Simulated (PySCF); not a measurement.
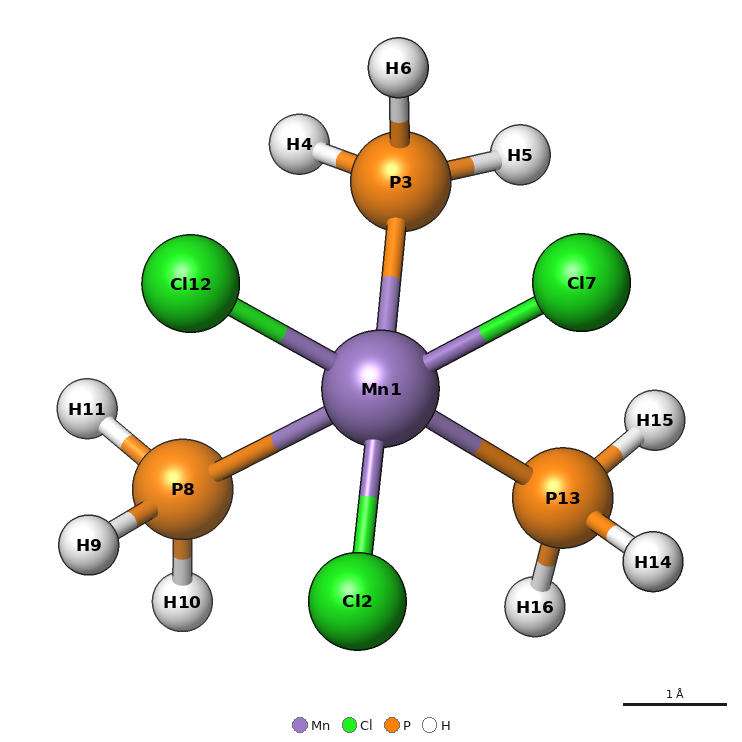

The view is orthographic, and the bar gives the scale. Charge 0, quintet. Computed geometry: PBE0-D3(BJ)/def2-SVP optimisation. No frequency run is at hand to confirm it as a minimum. Other spin states may lie lower.

Reconstruct the coordinates (Å) as seen: x to the right, y up, z towards the viewer, origin at the mean of the atomic positions.

```xyz
16
Cl3H9MnP3
Mn   0.01   0.01   1.11
Cl  -0.22  -2.07   1.90
P    0.21   2.04  -0.20
H   -0.79   2.41  -1.15
H    1.38   2.30  -0.96
H    0.18   3.16   0.66
Cl   1.98   1.05   1.99
P   -1.93  -0.98  -0.79
H   -2.85  -1.52   0.14
H   -1.93  -2.08  -1.70
H   -2.87  -0.19  -1.51
Cl  -1.85   1.04   1.82
P    1.79  -1.06  -0.13
H    2.68  -1.69   0.77
H    2.70  -0.30  -0.92
H    1.52  -2.13  -1.03
```

The PBE0-D3(BJ)/def2-SVP geometry optimisation behind this (16 atoms in its input) took 23 min of wall time on one thread of Intel Xeon Platinum 8375C, with a peak memory of 1.1 GiB. The host was shared with other jobs.
